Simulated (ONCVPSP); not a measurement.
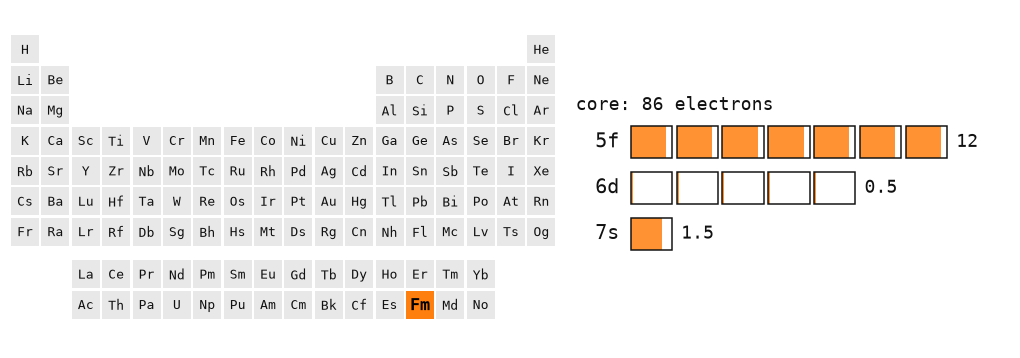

Left, the place of fermium in the periodic table; right, the valence shells of the reference configuration: a box for each of the 2l + 1 orbitals, shaded by the share of the shell that is filled, with the electron count at the right.

Pseudopotential generation, with input and output: Fm

System: fermium (Fm, Z = 100), core [Rn], reference valence 5f12 6d0.5 7s1.5, valence charge 14.
Method: ONCV potential, LDA (Perdew-Zunger), scalar-relativistic, made with ONCVPSP 4.0.1.

**Input file**
```
# ATOM AND REFERENCE CONFIGURATION
# atsym  z   nc   nv     iexc    psfile
  Fm 100.00   15    3        3      upf
#
#   n    l    f
    1    0    2.00
    2    0    2.00
    2    1    6.00
    3    0    2.00
    3    1    6.00
    3    2   10.00
    4    0    2.00
    4    1    6.00
    4    2   10.00
    4    3   14.00
    5    0    2.00
    5    1    6.00
    5    2   10.00
    6    0    2.00
    6    1    6.00
    5    3   12.00
    6    2    0.50
    7    0    1.50
#
# PSEUDOPOTENTIAL AND OPTIMIZATION
# lmax
    3
#
#   l,   rc,      ep,       ncon, nbas, qcut
    0    2.45    0.00    3    7    2.20
    1    3.80    0.09    4    7    2.20
    2    4.00    0.00    4    9    4.60
    3    1.55    0.00    3    8   13.10
#
# LOCAL POTENTIAL
# lloc, lpopt,  rc(5),   dvloc0
    4    5    1.35    6.00
#
# VANDERBILT-KLEINMAN-BYLANDER PROJECTORs
# l, nproj, debl
    0    3    3.00
    1    3    3.20
    2    2    0.90
    3    2    2.70
#
# MODEL CORE CHARGE
# icmod, fcfact, rcfact
    3    3.50    1.65
#
# LOG DERIVATIVE ANALYSIS
# epsh1, epsh2, depsh
   -2.00    5.00    0.02
#
# OUTPUT GRID
# rlmax, drl
    6.00    0.01
#
# TEST CONFIGURATIONS
# ncnf
    4
# nvcnf
#   n    l    f
    3
    5    3   12.00
    6    2    0.00
    7    0    2.00
#
    3
    5    3   12.00
    6    2    0.00
    7    0    1.00
#
    3
    5    3   12.00
    6    2    0.00
    7    0    0.00
#
    4
    5    3   12.00
    6    2    0.00
    7    0    0.00
    7    1    1.00
#
```

Launched with:
```bash
oncvpsp.x < Fm.dat > Fm.out
```

**The program's output (extracts)**
```
ONCVPSP  (Optimized Norm-Conservinng Vanderbilt PSeudopotential)
scalar-relativistic version 4.0.1

#   n    l    f        energy (Ha)
    1    0    2.00    -5.2511020E+03
    2    0    2.00    -1.0146431E+03
    2    1    6.00    -8.1359883E+02
    3    0    2.00    -2.6273757E+02
    3    1    6.00    -2.0806799E+02
    3    2   10.00    -1.6707031E+02
    4    0    2.00    -7.0000874E+01
    4    1    6.00    -5.2233731E+01
    4    2   10.00    -3.6626955E+01
    4    3   14.00    -2.0830212E+01
    5    0    2.00    -1.6078943E+01
    5    1    6.00    -1.0366409E+01
    5    2   10.00    -5.0165952E+00
    6    0    2.00    -2.2172878E+00
    6    1    6.00    -9.2316798E-01
    5    3   12.00    -1.8832459E-01
    6    2    0.50    -2.7585191E-02
    7    0    1.50    -1.5935764E-01

Reference configufation results
  iterations    39
  all-electron total energy (Ha)   -3.47168121D+04

Begin loop to  construct optimized pseudo wave functions
and semi-local pseudopoentials for all angular momenta

   Wellstate for l =  0  n =  9
     eigenvalue =   2.8406
     asymptotic potential =   3.3406
     half-point radius =  4.0089

   Wellstate for l =  0  n = 11
     eigenvalue =   5.8406
     asymptotic potential =   6.3406
     half-point radius =  4.4304

Calculating optimized projector #   1

 for l=   0

    Fraction of norm inside rc  0.138802
    Optimizing pswf for qcut=   2.20 a_B^-1,  ecut=   2.41 Ha
    Residual kinetic energy error=  7.23D-04 Ha

    Energy error per electron        Cutoff
         Ha          eV             Ha
         0.01000     0.27211        1.31
         0.00100     0.02721        2.48
         0.00010     0.00272       14.66
         0.00001     0.00027       27.63

Calculating optimized projector #   2

 for l=   0

    Fraction of norm inside rc  0.145871
    Optimizing pswf for qcut=   2.20 a_B^-1,  ecut=   2.41 Ha
    Residual kinetic energy error=  3.58D-01 Ha

    Energy error per electron        Cutoff
         Ha          eV             Ha
         0.01000     0.27211       20.83
         0.00100     0.02721       38.22
         0.00010     0.00272       49.25
         0.00001     0.00027       71.18

Calculating optimized projector #   3

 for l=   0

    Fraction of norm inside rc  0.105860
    Optimizing pswf for qcut=   2.20 a_B^-1,  ecut=   2.41 Ha
    Residual kinetic energy error=  1.10D+00 Ha

    Energy error per electron        Cutoff
         Ha          eV             Ha
         0.01000     0.27211       12.28
         0.00100     0.02721       17.90
         0.00010     0.00272       29.31
         0.00001     0.00027       43.37

WARNING wellstate: moderately localized bound state found for n= 7 l=  1
WARNING scattering state with energy  0.05000000
WARNING will be used for the first projector

   Wellstate for l =  1  n =  7
     eigenvalue =   0.0500
     asymptotic potential =   0.5500
     half-point radius =  6.1356

   Wellstate for l =  1  n = 11
     eigenvalue =   3.2500
     asymptotic potential =   3.7500
     half-point radius =  6.3637

   Wellstate for l =  1  n = 13
     eigenvalue =   6.4500
     asymptotic potential =   6.9500
     half-point radius =  6.0600

Calculating optimized projector #   1

 for l=   1

    Fraction of norm inside rc  0.387584
    Optimizing pswf for qcut=   2.20 a_B^-1,  ecut=   2.42 Ha
    Residual kinetic energy error=  9.52D-06 Ha

    Energy error per electron        Cutoff
         Ha          eV             Ha
         0.01000     0.27211        0.70
         0.00100     0.02721        1.42
         0.00010     0.00272        1.86
         0.00001     0.00027        2.99

Calculating optimized projector #   2

 for l=   1

    Fraction of norm inside rc  0.181598
    Optimizing pswf for qcut=   2.20 a_B^-1,  ecut=   2.42 Ha
    Residual kinetic energy error=  4.39D-01 Ha

    Energy error per electron        Cutoff
         Ha          eV             Ha
         0.01000     0.27211       10.57
         0.00100     0.02721       13.66
         0.00010     0.00272       16.70
         0.00001     0.00027       20.93

Calculating optimized projector #   3

 for l=   1

    Fraction of norm inside rc  0.148050
    Optimizing pswf for qcut=   2.20 a_B^-1,  ecut=   2.42 Ha
    Residual kinetic energy error=  1.40D+00 Ha

    Energy error per electron        Cutoff
         Ha          eV             Ha
         0.01000     0.27211       13.69
         0.00100     0.02721       18.62
         0.00010     0.00272       21.60
         0.00001     0.00027       28.15

   Wellstate for l =  2  n =  8
     eigenvalue =   0.8724
     asymptotic potential =   1.3724
     half-point radius =  6.6857

Calculating optimized projector #   1

 for l=   2

    Fraction of norm inside rc  0.579968
    Optimizing pswf for qcut=   4.60 a_B^-1,  ecut=  10.56 Ha
    Residual kinetic energy error=  3.20D-09 Ha

    Energy error per electron        Cutoff
         Ha          eV             Ha
         0.01000     0.27211        3.52
         0.00100     0.02721        5.07
         0.00010     0.00272        6.40
         0.00001     0.00027        7.48

Calculating optimized projector #   2

 for l=   2

    Fraction of norm inside rc  0.363550
    Optimizing pswf for qcut=   4.60 a_B^-1,  ecut=  10.56 Ha
    Residual kinetic energy error=  4.91D-08 Ha

    Energy error per electron        Cutoff
         Ha          eV             Ha
         0.01000     0.27211        4.71
         0.00100     0.02721        6.18
         0.00010     0.00272        7.50
         0.00001     0.00027        8.55

   Wellstate for l =  3  n =  7
     eigenvalue =   2.5117
     asymptotic potential =   3.0117
     half-point radius =  3.5301

Calculating optimized projector #   1

 for l=   3

    Fraction of norm inside rc  0.827876
    Optimizing pswf for qcut=  13.11 a_B^-1,  ecut=  85.94 Ha
    Residual kinetic energy error=  1.65D-07 Ha

    Energy error per electron        Cutoff
         Ha          eV             Ha
         0.01000     0.27211       49.59
         0.00100     0.02721       58.60
         0.00010     0.00272       66.29
         0.00001     0.00027       72.19

Calculating optimized projector #   2

 for l=   3

    Fraction of norm inside rc  0.081586
    Optimizing pswf for qcut=  13.11 a_B^-1,  ecut=  85.94 Ha
    Residual kinetic energy error=  1.62D-08 Ha

    Energy error per electron        Cutoff
         Ha          eV             Ha
         0.01000     0.27211       46.21
         0.00100     0.02721       56.89
         0.00010     0.00272       65.51
         0.00001     0.00027       72.32

Construct Vanderbilt / Kleinmman-Bylander projectors

B matrix Hermiticity error, ll=   0
   1   2   -1.6747E-04
   1   3   -2.1422E-04
   2   3   -2.2595E-04

  Orthonormal projector coefficients  1.8974E+01  7.8650E+00  1.1296E+00

B matrix Hermiticity error, ll=   1
   1   2   -8.0117E-05
   1   3   -2.6692E-04
   2   3   -1.4136E-04

  Orthonormal projector coefficients  7.3368E+00  3.3373E+00  4.9170E-01

B matrix Hermiticity error, ll=   2
   1   2   -3.3090E-05

  Orthonormal projector coefficients  2.2459E+00 -4.3657E-01

B matrix Hermiticity error, ll=   3
   1   2   -5.3365E-04

  Orthonormal projector coefficients -1.2926E+01 -3.9113E+00

Model core correction analysis
  based on d2Exc/dn_idn_j

d2excae - all-electron derivatives

   -1.458912D-02   -2.417065D-03   -1.892406D-03
   -2.416713D-03   -1.720255D-02   -1.889141D-02
   -1.892031D-03   -1.888911D-02   -2.448019D-02

d2excps - pseudofunction derivatives with no core correction

   -3.237861D-02   -4.157699D-03   -2.593311D-03
   -4.157388D-03   -2.064601D-02   -2.234948D-02
   -2.592643D-03   -2.234538D-02   -2.813499D-02

rms 2nd derivative error    6.434517E-03

rmatch, rhocmatch    2.4465    0.1982

Teter function model core charge with specified parameters

d2excps - pseudofunction derivatives with core correction

   -3.087932D-02   -3.200371D-03   -1.820635D-03
   -3.200203D-03   -1.568298D-02   -1.615717D-02
   -1.820476D-03   -1.615839D-02   -1.983324D-02

rms 2nd derivative error    5.825658E-03

Pseudoatom total energy  -65.282320

Diagnostic tests using Vanderbilt-Kleinman-Bylander pseudopotentials
  1 or more projectors used as specified by nproj input data

   l    rcore       rmatch      e in        delta e   norm test  slope test

   0   2.4611935   2.5359207  -0.1593576  -0.0000222   0.9999591   1.0002953
   0   2.4611935   2.5359207   2.8406424   0.0000327   1.0003242   1.0003242
run_diag: lschvkbbe ERROR   3   2   0  60  5.84064235E+00  5.49735846E+00
   0   2.4611935   2.5359207   5.8406424  -0.3432839   0.0276343   0.0422371

   1   3.8088893   3.9245355   0.0500000   0.0000003   0.9999979   0.9999979
   1   3.8088893   3.9245355   3.2500000   0.0000036   1.0005214   1.0005214
   1   3.8088893   3.9245355   6.4500000   0.0000131   1.0000216   1.0000216

   2   4.0195754   4.1416184  -0.0275852  -0.0000000   1.0000172   1.0000159
   2   4.0195754   4.1416184   0.8724148   0.0000031   1.0000466   1.0000466

   3   1.5527490   1.5998938  -0.1883246  -0.0000038   1.0002644   1.0002622
   3   1.5527490   1.5998938   2.5116754   0.0000865   1.0004015   1.0004015

 Testing for bound ghosts
   n   l    E NL Schr. Eq   E Basis Diag.   E Cutoff

       0                       -0.446538     57.03  WARNING - GHOST(-)
   1   0       -0.159380       -0.149147     57.03

   2   1       -0.037215       -0.030969     20.72

   3   2       -0.027585       -0.026346     27.40

   4   3       -0.188328       -0.187123    161.45

 Testing for highly-localized positive-energy ghosts
       l    <radius>/rc     E Basis Diag.   E Cutoff

       0        0.297532        9.731429     57.03  WARNING - GHOST(+)

       0        0.994196       19.233720     57.03  WARNING - GHOST(+)

       0        0.407328       37.053254     57.03  WARNING - GHOST(+)

       1        0.510044        3.096681     20.72  WARNING - GHOST(+)

Test configuration 0

   n   l     f        eae           eps        diff
   1   0  2.0000-5251.10196680
   2   0  2.0000-1014.64311618
   2   1  6.0000 -813.59883439
   3   0  2.0000 -262.73757023
   3   1  6.0000 -208.06799440
   3   2 10.0000 -167.07030863
   4   0  2.0000  -70.00087420
   4   1  6.0000  -52.23373109
   4   2 10.0000  -36.62695520
   4   3 14.0000  -20.83021237
   5   0  2.0000  -16.07894262
   5   1  6.0000  -10.36640899
   5   2 10.0000   -5.01659518
   6   0  2.0000   -2.21728776
   6   1  6.0000   -0.92316798
   5   3 12.0000   -0.18832459   -0.18832839   -3.80D-06
   6   2  0.5000   -0.02758519   -0.02758521   -1.79D-08
   7   0  1.5000   -0.15935764   -0.15937979   -2.22D-05

    Total energies and differences
      AE_ref= -3.47168121D+04  AE_tst= -3.47168121D+04  dif=  0.00D+00
      PS_ref= -6.52823204D+01  PS_tst= -6.52823204D+01  dif=  3.71D-11
      PSP excitation error= -3.71D-11

Test configuration 1

   n   l     f        eae           eps        diff
   1   0  2.0000-5251.10077487
   2   0  2.0000-1014.64257896
   2   1  6.0000 -813.59830217
   3   0  2.0000 -262.73693851
   3   1  6.0000 -208.06736074
   3   2 10.0000 -167.06972831
   4   0  2.0000  -70.00025030
   4   1  6.0000  -52.23311974
   4   2 10.0000  -36.62636247
   4   3 14.0000  -20.82960243
   5   0  2.0000  -16.07851731
   5   1  6.0000  -10.36607554
   5   2 10.0000   -5.01646146
   6   0  2.0000   -2.21802237
   6   1  6.0000   -0.92336060
   5   3 12.0000   -0.18851174   -0.18987831   -1.37D-03
   7   0  2.0000   -0.15665470   -0.15616855    4.86D-04

    Total energies and differences
      AE_ref= -3.47168121D+04  AE_tst= -3.47168779D+04  dif= -6.58D-02
      PS_ref= -6.52823204D+01  PS_tst= -6.53481994D+01  dif= -6.59D-02
      PSP excitation error=  5.00D-05

Test configuration 2

   n   l     f        eae           eps        diff
   1   0  2.0000-5251.35508398
   2   0  2.0000-1014.89596006
   2   1  6.0000 -813.85169021
   3   0  2.0000 -262.98950081
   3   1  6.0000 -208.31991499
   3   2 10.0000 -167.32230599
   4   0  2.0000  -70.25295490
   4   1  6.0000  -52.48585124
   4   2 10.0000  -36.87909016
   4   3 14.0000  -21.08223759
   5   0  2.0000  -16.33136232
   5   1  6.0000  -10.61912642
   5   2 10.0000   -5.26989405
   6   0  2.0000   -2.47362980
   6   1  6.0000   -1.17808613
   5   3 12.0000   -0.44246247   -0.44673735   -4.27D-03
   7   0  1.0000   -0.36351267   -0.36907578   -5.56D-03

    Total energies and differences
      AE_ref= -3.47168121D+04  AE_tst= -3.47166203D+04  dif=  1.92D-01
      PS_ref= -6.52823204D+01  PS_tst= -6.50883480D+01  dif=  1.94D-01
      PSP excitation error= -2.12D-03

Test configuration 3

psatom: WARNING lschvkbb convergence error n,l,iter=   3   2   3
ea(ii),et,emin,emax -2.758521E-02 -3.034373E-02 -3.034373E-02 -3.034373E-02
run_config: WARNING for fully non-local PS atom, stg. 1
 WARNING no output for configuration 4

Test configuration 4

psatom: WARNING lschvkbb convergence error n,l,iter=   3   2   3
ea(ii),et,emin,emax -2.758521E-02 -3.034373E-02 -3.034373E-02 -3.034373E-02
run_config: WARNING for fully non-local PS atom, stg. 1
 WARNING no output for configuration 5
```

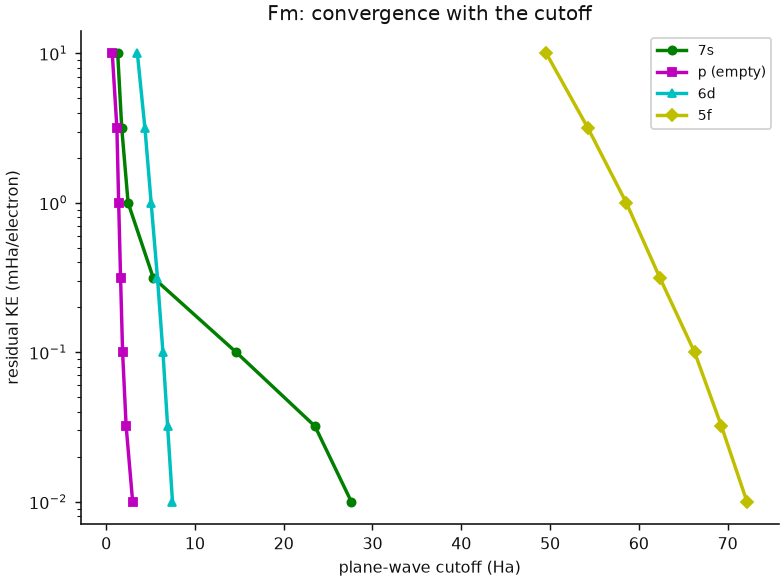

Residual kinetic energy of the pseudo-waves (the first of each channel, and further valence shells) beyond the plane-wave cutoff, as the generator prints it.

- Hardest wave at 1 mHa per electron: 5f, with rc = 1.55 bohr and qcut = 13.1 1/bohr. The optimisation minimises, but can't always remove, the kinetic energy above qcut²/2 = 85.8 Ha, and a larger rc would as a rule soften the wave at some cost in transferability.
- Cutoffs for the occupied states: 59 Ha for 1 mHa and 66 Ha for 0.1 mHa per electron. The first is set by 5f.
- Cutoffs for 1 mHa per electron: 5f: 59 Ha; 6d: 5.1 Ha; 7s: 2.5 Ha; p (empty): 1.4 Ha. The potential isn't sound: its ghost test gives GHOST(-) flagged for s at -12.2 eV; GHOST(+) flagged for s at 264.8 eV, p at 84.3 eV (flags above 300 eV left out).

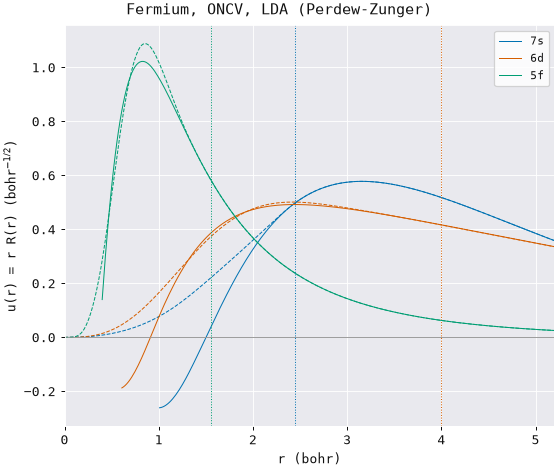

Pseudo-waves (dashed) against the all-electron radial functions (solid). Dotted lines mark the matching radii. The innermost oscillations of some all-electron curves aren't drawn. Pseudo-waves: 7s has no node; 6d has no node; 5f has no node.

**Summary**

- outcome: generated, with a ghost state
- cutoffs needed: 59 Ha and 66 Ha (the cutoffs at which the residual kinetic energy of the hardest occupied pseudo-wave falls to 1 and 0.1 mHa per electron)
- ghost test: GHOST(-) flagged for s at -12.2 eV; GHOST(+) flagged for s at 264.8 eV, p at 84.3 eV (flags above 300 eV left out)
- configuration tests: 2 of 4 tests not solved
- rms error of d²Exc/dni dnj: 6.43 mHa without and 5.83 mHa with the model core
- largest excitation error among the tests solved: -58 meV (all-electron minus pseudo) for 5f12 6d0 7s1
- range over which the phases arctan(r R′/R) at the test radius agree within 0.05 rad (a looser test near the poles than one of phase shifts): p: between about -0.8 and 1.0 Ha; d: up to about 2.2 Ha; f: over the whole range computed; s: not judged, the stored energies step over a narrow level
- hardware: 1 CPU thread, shared host
- wall time: 5.3 s

**Notes**

The potential has a bound ghost state, so it can't be used as it stands. Warnings of the program, in the generation or the tests: wellstate: moderately localized bound state found for n= 7 l= 1; psatom: WARNING lschvkbb convergence error n,l,iter= 3 2 3.
